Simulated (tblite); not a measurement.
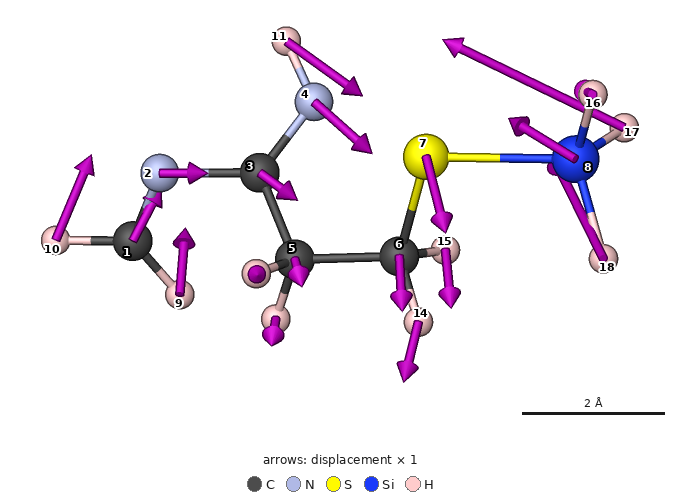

This is a relaxation of C4H10N2SSi. The starting structure is drawn; purple arrows show the displacements, at their true length. The two geometries are superimposed by the best rigid fit.

Style: ball-and-stick. Shown at a tilt.

Theory: GFN2-xTB geometry optimisation, gas phase in tblite 0.8.0. 

Question: Atoms of which element are displaced furthest, and by how much?

Answer: Hydrogen: up to 2.88 Å, against 1.34 Å for sulfur.

Question: Describe the change and its energy.

Answer: An H atom moves most after the best rigid fit: 2.88 Å. Largest moves by element: H 2.88 Å, S 1.34 Å, Si 1.33 Å, N 1.14 Å, C 0.94 Å. Among the contacts that change: N–Si 4.669 → 2.667 Å, C–N 1.450 → 1.365 Å, H–N 1.053 → 1.016 Å, H–Si 1.485 → 1.451 Å. Bond angles that change, for instance: C–N–C 115.5° → 131.6°, H–Si–H 108.5° → 119.7°, S–Si–H 106.7° → 99.8°. Among other motions, groups turn about C–S by about 90°, C–N by about 40°. The energy falls by 0.757 eV in 293 geometry steps. Cost: 2.5 s on 1 thread of Intel(R) Xeon(R) Platinum 8488C (shared host).
